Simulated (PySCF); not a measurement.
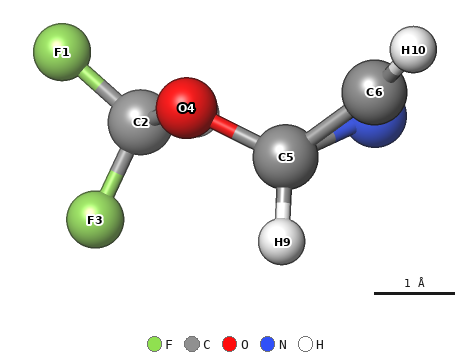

**Figure 1.** The structure (ball-and-stick view, seen at a tilt; atoms are numbered from 1 in the order of the input).

**Excited-state calculation, with input and output: C$_{3}$H$_{3}$F$_{2}$NO**

C$_{3}$H$_{3}$F$_{2}$NO, computed with TDA PBE0/def2-TZVP, vertical, gas phase, core orbitals frozen in the response (PySCF 2.14.0).

The geometry comes from this level: GFN2-xTB. It belongs to a series of runs on one base structure; here: PBE0/def2-TZVP; 25 states, TDA.

**Input**
```
{"job": {"kind": "uv", "xc": "PBE0", "basis": "def2-TZVP", "nstates": 25, "ntriplets": 2, "tda": true}, "charge": 0, "multiplicity": 1}
F     -2.024242     0.619782     1.350375
C     -1.394681     0.377293     0.196842
F     -2.301103    -0.233815    -0.609466
O     -0.336105    -0.433979     0.449799
C      0.604135    -0.509203    -0.587829
C      1.985153    -0.205985    -0.279383
N      1.391324     0.710469    -0.897327
H     -1.122725     1.337634    -0.279901
H      0.314464    -1.158043    -1.405880
H      2.892661    -0.499498     0.187401
```

The first line tells a small driver script what to run in PySCF; the rest is the geometry in Å.

Run as:
```bash
OMP_NUM_THREADS=1 python <driver script> task.json out
```

**The program's output**
```
coarse grid: 9440 points
cycle   1  E = -445.2984009548  dE =  1.336e+00  |g| = 8.728e-01  |ddm| = 2.581e+00
cycle   2  E = -445.1690480162  dE =  1.294e-01  |g| = 1.276e+00  |ddm| = 1.031e+00
cycle   3  E = -445.4230877292  dE = -2.540e-01  |g| = 7.036e-02  |ddm| = 6.045e-01
cycle   4  E = -445.4228247250  dE =  2.630e-04  |g| = 7.641e-02  |ddm| = 7.017e-02
cycle   5  E = -445.4240315504  dE = -1.207e-03  |g| = 8.164e-03  |ddm| = 4.187e-02
cycle   6  E = -445.4240436775  dE = -1.213e-05  |g| = 2.804e-03  |ddm| = 7.065e-03
cycle   7  E = -445.4240451271  dE = -1.450e-06  |g| = 7.350e-04  |ddm| = 2.093e-03
final grid: 95152 points
cycle   8  E = -445.4241077730  dE = -7.087e-05  |g| = 9.749e-03  |ddm| = 4.818e-02
cycle   9  E = -445.4240905266  dE =  1.725e-05  |g| = 1.399e-02  |ddm| = 1.208e-02
cycle  10  E = -445.4241233165  dE = -3.279e-05  |g| = 1.766e-03  |ddm| = 7.497e-03
cycle  11  E = -445.4241238999  dE = -5.834e-07  |g| = 6.591e-04  |ddm| = 1.325e-03
cycle  12  E = -445.4241239782  dE = -7.831e-08  |g| = 1.833e-04  |ddm| = 4.038e-04
cycle  13  E = -445.4241239849  dE = -6.630e-09  |g| = 5.095e-05  |ddm| = 1.442e-04
cycle  14  E = -445.4241239853  dE = -3.956e-10  |g| = 1.489e-05  |ddm| = 3.329e-05
```

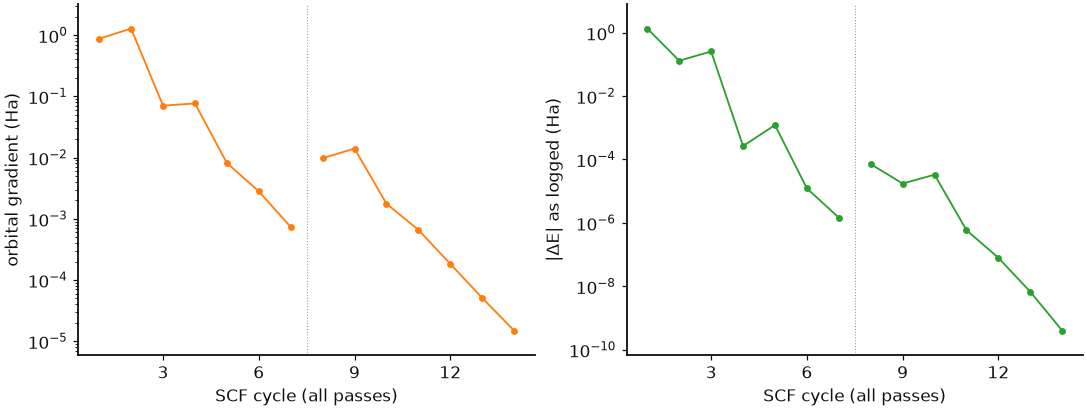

**Figure 2.** Convergence of the self-consistent field: orbital gradient and size of the energy change against the SCF cycle. The dotted line marks the change from a coarse to the final integration grid. The first 7 cycles use a coarse grid, the final grid takes over at cycle 8, and the field converges after 14 cycles in all.

```
converged SCF energy = -445.4241239853

Static polarisability (au): isotropic 43.385, principal 37.249 38.858 54.049

Singlet excitations
state   eV       nm        f      main configurations
  1   5.0221    246.9   0.00060   H->L 0.99
  2   6.6556    186.3   0.00103   H-1->L 0.96
  3   8.0090    154.8   0.03051   H-2->L 0.62, H-3->L 0.25
  4   8.3309    148.8   0.01034   H-3->L 0.58, H-4->L 0.13, H-2->L 0.11
  5   8.3998    147.6   0.00667   H-4->L 0.41, H-5->L 0.23, H-3->L 0.14
  6   8.7067    142.4   0.14449   H->L+1 0.89
  7   9.0910    136.4   0.00938   H->L+2 0.96
  8   9.2855    133.5   0.02808   H->L+3 0.90
  9   9.4174    131.7   0.00016   H-5->L 0.58, H-4->L 0.40
 10   9.7268    127.5   0.02165   H-1->L+1 0.89
 11   9.9229    124.9   0.01979   H->L+4 0.45, H->L+5 0.42
 12  10.0790    123.0   0.01839   H-2->L+1 0.40, H->L+5 0.23, H->L+4 0.16
 13  10.0960    122.8   0.00363   H-6->L 0.80
 14  10.1435    122.2   0.01865   H-2->L+1 0.49, H->L+5 0.20, H->L+4 0.18
 15  10.2719    120.7   0.04592   H-1->L+2 0.94
 16  10.3519    119.8   0.00903   H-7->L 0.69, H-8->L 0.17
 17  10.4704    118.4   0.02861   H-1->L+3 0.73
 18  10.5231    117.8   0.00257   H->L+6 0.66, H->L+7 0.17, H-1->L+3 0.09
 19  10.5868    117.1   0.03098   H-8->L 0.54, H-7->L 0.17, H->L+7 0.08
 20  10.7588    115.2   0.05862   H-2->L+2 0.82, H->L+7 0.09
 21  10.8404    114.4   0.01535   H->L+7 0.41, H->L+6 0.17, H-2->L+2 0.11
 22  10.8817    113.9   0.02137   H-1->L+4 0.42, H-2->L+3 0.26
 23  11.0132    112.6   0.02161   H-2->L+3 0.54, H-1->L+4 0.20, H-2->L+4 0.12
 24  11.0862    111.8   0.01650   H->L+8 0.42, H-3->L+1 0.29
 25  11.1366    111.3   0.02475   H-3->L+1 0.50, H->L+8 0.13, H-2->L+4 0.11

Triplet excitations (Tamm-Dancoff, eV): 4.2029 5.0645
```

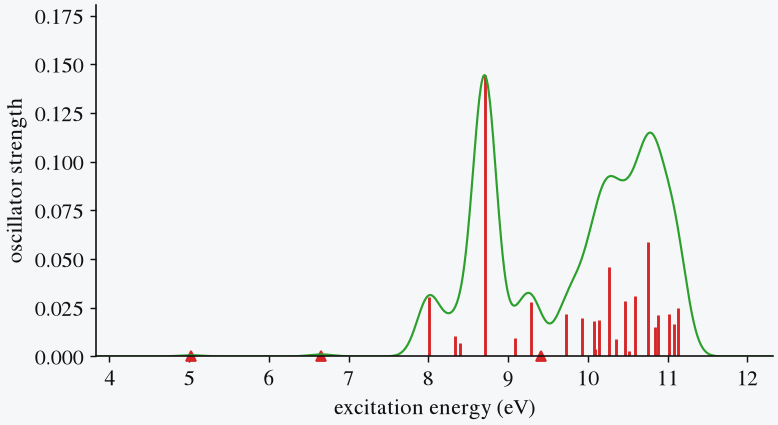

**Figure 3.** Computed excitations as sticks (degenerate states added up, dark ones marked on the axis), with a Gaussian envelope of 0.35 eV full width at half maximum, scaled to the tallest. Of the 25 states the lowest lies at 5.02 eV (f = 0.001); the strongest line is at 8.71 eV, or 142 nm (f = 0.144).

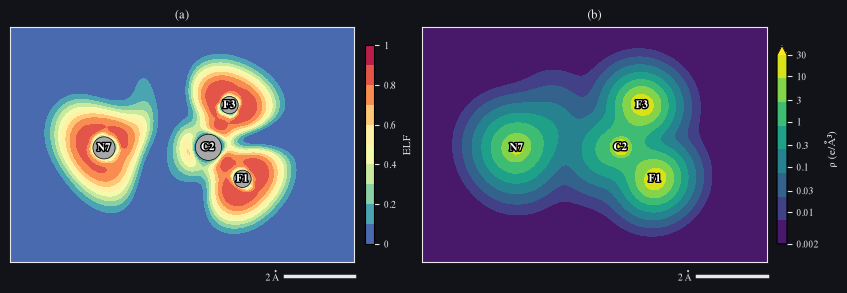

**Figure 4.** (a) electron localisation function; (b) electron density on the plane of atoms F1, C2 and F3. Grey discs, where drawn, cover atomic cores.

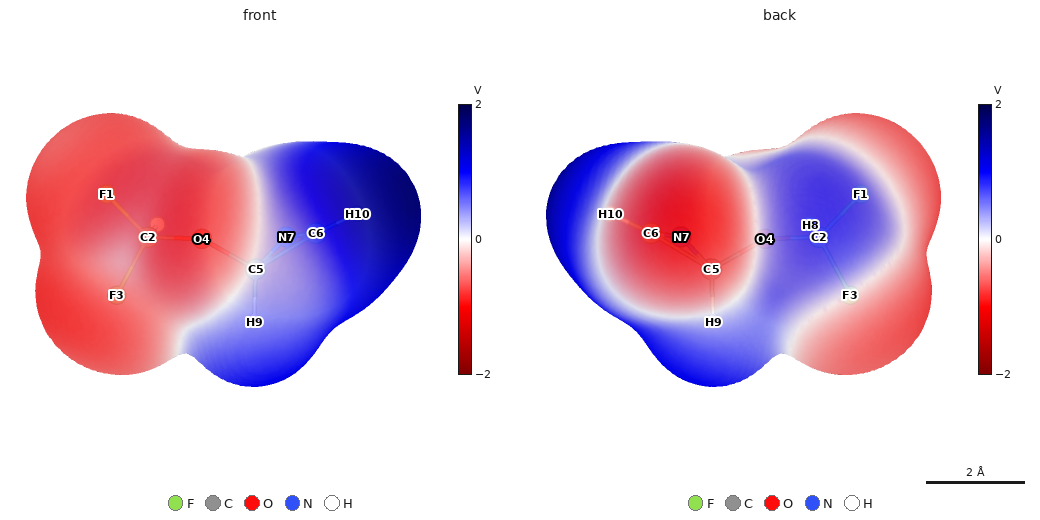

**Figure 5.** The molecular electrostatic potential painted on the density surface at 0.001 e/bohr³, seen face on and from behind; red is negative and blue positive. A positive charge is drawn to the negative regions and a negative charge to the positive ones. Its dipole moment is 3.16 D.

**Key numbers**

| quantity | value |
| --- | --- |
| outcome | converged |
| total energy | −445.424124 hartree |
| HOMO | −8.36 eV |
| LUMO | −1.32 eV |
| dipole moment | 3.16 D |
| mean polarisability | 43.39 a.u. |
| lowest singlet excitation | 5.02 eV |
| hardware | 1 CPU thread, shared host |
| wall time | 33 s |
| peak memory | 0.88 GiB |

**Notes**

Settings chosen away from the usual ones: PBE0/def2-TZVP; 25 states, TDA.

Hardware: one thread of Intel Xeon Platinum 8488C. The machine was shared with other jobs.
